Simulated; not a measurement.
```
CELL_PARAMETERS angstrom
5.19871 0.00000 0.00000
0.00000 8.78937 0.00000
0.00000 0.00000 11.06482
ATOMIC_POSITIONS crystal
Sc 0.00000 0.00000 0.50000
Sc 0.50000 0.50000 0.00000
Pb 0.00000 0.00000 0.00000
Pb 0.50000 0.50000 0.50000
Br 0.00000 0.30251 0.50000
Br 0.50000 0.80251 0.00000
Br 0.50000 0.19749 0.00000
Br 0.00000 0.69749 0.50000
Br 0.00000 0.00000 0.26400
Br 0.50000 0.50000 0.76400
Br 0.00000 0.00000 0.73600
Br 0.50000 0.50000 0.23600
Br 0.00000 0.50000 0.00000
Br 0.50000 0.00000 0.50000
```

Space group Immm; a cell that goes back to a database of computed crystals (as listed there, or changed since), not necessarily the ambient phase; started from the AlCrF5-71 prototype, which need not be the ambient phase.

Computed with DFT, r2SCAN+rVV10, plane waves, PAW.

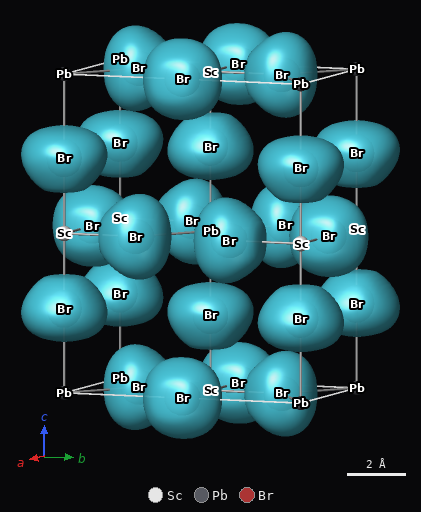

ScPbBr$_{5}$. Isosurface of the electron localisation function at 0.7 (cyan), seen slightly off an axis. Only the valence region is drawn (cores and ρ < 0.01 e/Å³ removed). Sticks mark near contacts.

In a PAW calculation such maps are meaningful between the atoms, not at the nuclei.

Question: Identify the bonds, lone pairs and shells in this picture.

Answer: The surface consists of ten regions wrapped around Br (the valence shell of each), counted in one cell of 14 atoms. Regions shared between cells count once.

Values along some short contacts:
Sc–Br (2.60 Å): the ELF is about 0.45 at the midpoint. Pb–Br (2.92 Å): the ELF is about 0.25 at the midpoint.

Cost: the r2SCAN+rVV10 single point behind this (7 atoms in its input) took 35 s of wall time on 4 threads of Arm Neoverse V2, with a peak memory of 1.9 GiB. The command was `dft run input.yaml --threads 4 --pin off --max-ram 4608MiB --backend cpu --events-out ev --progress --plain --runs-dir out`. The host was shared with other jobs. The program was a development build.
